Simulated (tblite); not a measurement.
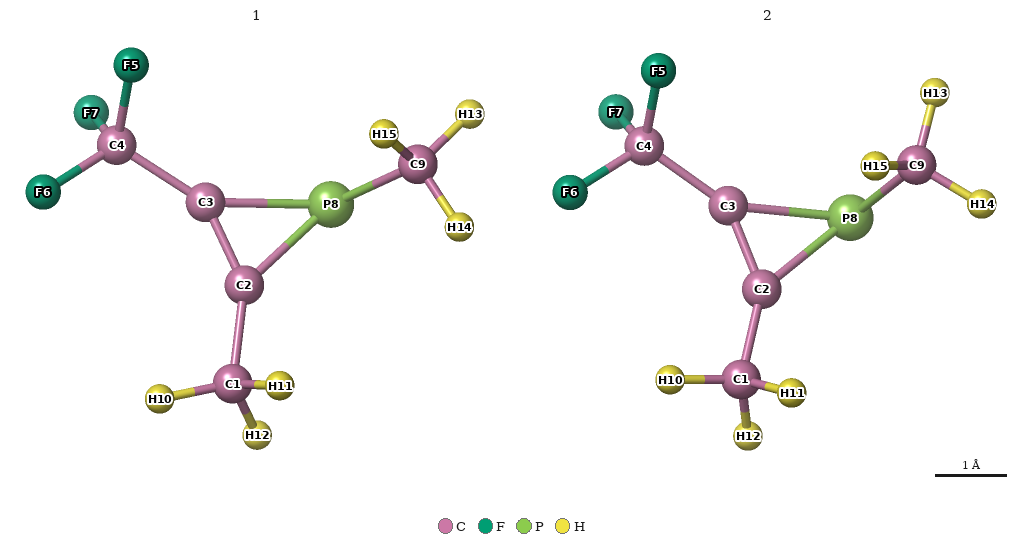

Two geometries of C$_{5}$H$_{6}$F$_{3}$P, drawn at one scale. One is the start of a relaxation, the other its converged end. A ball-and-stick model, seen at a tilt.

Computed with GFN2-xTB geometry optimisation, gas phase in tblite 0.8.0. 

> Which of the two is the end point?

Structure 2 is the relaxed one. The atom that moves furthest after the best rigid fit is H13 (0.74 Å). By element the largest moves are H 0.74 Å, P 0.29 Å, F 0.25 Å, C 0.24 Å. Near-neighbour distances that change, for instance: C1–C2 1.523 → 1.464 Å, C4–F5 1.402 → 1.348 Å, C4–F7 1.386 → 1.343 Å, C4–F6 1.386 → 1.349 Å. Among the angles between lasting bonds that change: C3–P8–C9 118.1° → 101.0°, C2–P8–C9 111.2° → 100.9°, F6–C4–F7 111.9° → 106.5°. Among other motions, torsion angles change about P8–C9 by about 35°. Over 91 geometry steps the energy falls by 57.5 kJ/mol.
